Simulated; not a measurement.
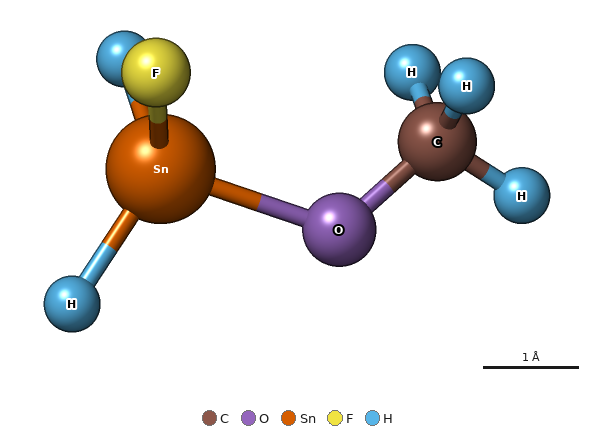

*The structure (ball-and-stick view, seen at a tilt). Sticks mark near contacts.*

## CH$_{5}$FOSn: frequency calculation

- system: CH$_{5}$FOSn
- method: PBE/def2-SVP, RKS, core potentials def2-SVP

The geometry was optimised with PBE/def2-SVP. Figures and captions count atoms from 1; the log counts them from 0 in places.

**Input**
```yaml
crystal:
  periodic: [false, false, false]
  atoms:
    - {symbol: C, position_ang: [0.532528, 1.388674, 0.064152]}
    - {symbol: O, position_ang: [0.915905, 0.079627, -0.313880]}
    - {symbol: Sn, position_ang: [-0.411867, -1.413997, -0.226285]}
    - {symbol: F, position_ang: [-0.762038, -1.752312, 1.677195]}
    - {symbol: H, position_ang: [1.307301, 2.097242, -0.302327]}
    - {symbol: H, position_ang: [-0.443602, 1.713794, -0.373461]}
    - {symbol: H, position_ang: [0.461617, 1.512683, 1.170279]}
    - {symbol: H, position_ang: [-1.926929, -0.885779, -0.869407]}
    - {symbol: H, position_ang: [0.415385, -2.786032, -0.843166]}
basis:
  gaussian: {orbitals: def2-SVP}
hamiltonian: {xc: {name: PBE}}
phonons: {temperatures: {t_min: 298.15, t_max: 298.15, t_step: 1}}
```

Command:
```bash
dft run molecule.yaml --threads 1 --pin off --max-ram 3480MiB --events-out events.jsonl --progress --plain --runs-dir runs
```

**What the program printed**
```
Functional definition: PBE
  name "PBE"
  parameter kappa = 0.804
  parameter beta = 0.06672455060314922
  exchange = pbe_x(kappa = kappa, mu = beta*pi^2/3)
  correlation = pbe_c(beta = beta)
1030 factors; their error is unknown
mean field evaluation 1: about -11694.0522 eV, gradient 6.5e1 eV
mean field evaluation 2: about -11598.3413 eV, gradient 2.0e2 eV
mean field evaluation 4: about -11701.8026 eV, gradient 2.5e1 eV
mean field evaluation 8: about -11702.8931 eV, gradient 1.6e-1 eV
mean field evaluation 16: about -11702.8637 eV, gradient 1.3e-4 eV
mean field -11702.86368166 eV, -430.0723078152 hartree, gradient 5.5e-5 eV, S^2 0.000000; 0 other end points of the search recorded, 0 dependent functions left out
the calculation of the forces begins
reference -11702.86372222 eV, -430.0723093056 hartree; 25, 25 occupied and 68, 68 virtual orbitals, 1030 factors
these checks for a lower state are left out or cut short: stability, starts, cluster_reference, orbital_swaps, neighbouring_geometries, increment
1030 factors; their error is unknown
mean field -11702.86352101 eV, -430.0723019114 hartree, gradient 1.2e-6 eV, S^2 0.000000; 0 other end points of the search recorded, 0 dependent functions left out
[... from here on the field's lines of each further geometry are left out, up to the last ...]
the calculation of the forces begins
reference -11702.86371371 eV, -430.0723089930 hartree; 25, 25 occupied and 68, 68 virtual orbitals, 1030 factors
these checks for a lower state are left out or cut short: stability, starts, cluster_reference, orbital_swaps, neighbouring_geometries, increment
1030 factors; their error is unknown
mean field -11702.86367380 eV, -430.0723075262 hartree, gradient 1.0e-6 eV, S^2 0.000000; 0 other end points of the search recorded, 0 dependent functions left out
the calculation of the forces begins
reference -11702.86371435 eV, -430.0723090166 hartree; 25, 25 occupied and 68, 68 virtual orbitals, 1030 factors
Total energy: -11702.86372222 eV, -430.0723093056 hartree
Atom 0 at     0.532528     1.388674     0.064152 Å, force     0.000122    -0.000877    -0.000218 eV/Å
Atom 1 at     0.915905     0.079627    -0.313880 Å, force    -0.000720     0.000495     0.000281 eV/Å
Atom 2 at    -0.411867    -1.413997    -0.226285 Å, force     0.000721     0.000313     0.000803 eV/Å
Atom 3 at    -0.762038    -1.752312     1.677195 Å, force     0.000192     0.000136    -0.000753 eV/Å
Atom 4 at     1.307301     2.097242    -0.302327 Å, force    -0.000120     0.000581    -0.000021 eV/Å
Atom 5 at    -0.443602     1.713794    -0.373461 Å, force     0.000144     0.000240     0.000154 eV/Å
Atom 6 at     0.461617     1.512683     1.170279 Å, force    -0.000055     0.000121     0.000037 eV/Å
Atom 7 at    -1.926929    -0.885779    -0.869407 Å, force     0.000405    -0.000081    -0.000151 eV/Å
Atom 8 at     0.415385    -2.786032    -0.843166 Å, force    -0.000690    -0.000928    -0.000131 eV/Å
Dipole moment:    -0.185472     0.059828    -0.433789 e Å
Vibrations: 65.73 107.95 164.09 207.84 437.41 501.15 544.43 599.01 611.81 636.95 1077.24 1128.13 1146.75 1411.24 1417.84 1426.73 1846.53 1908.10 2891.46 2963.20 3010.06 cm⁻¹, zero-point energy 1.494235 eV
```

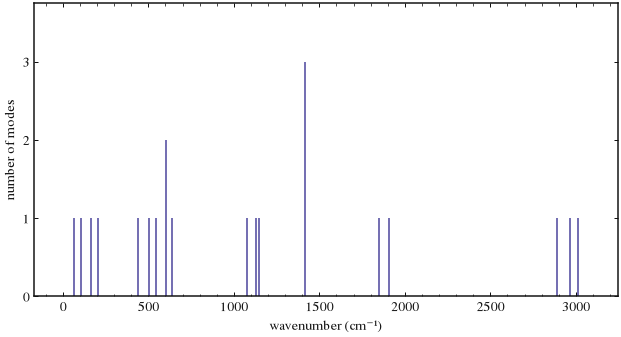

*Harmonic vibrational wavenumbers from the force constants; neighbouring modes closer than 13 cm⁻¹ are counted in one stick.*

21 modes from 66 to 3010 cm⁻¹, none imaginary.

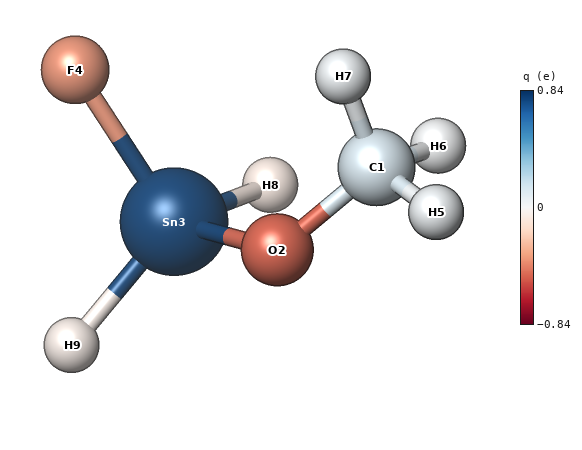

*Mulliken charges, as the colour of each atom (ball-and-stick view, seen at a tilt; atoms are numbered from 1 in the order of the input).*

By element: C +0.12, O −0.49, Sn +0.80, F −0.38 and H −0.08 to +0.04 e.

**Results in brief**

| quantity | value |
| --- | --- |
| outcome | converged |
| total energy | −430.072309 hartree |
| basis functions | 93 |
| largest force | 0.001 eV/Å |
| zero-point energy | 0.054912 hartree |
| dipole moment | 2.28 D |
| wavenumbers, lowest and highest | 66 and 3010 cm⁻¹ |
| hardware | 1 thread of Arm Neoverse N1, 112 GiB of memory available, shared host |
| wall time | 2.6 min |
| peak memory | 0.12 GiB |
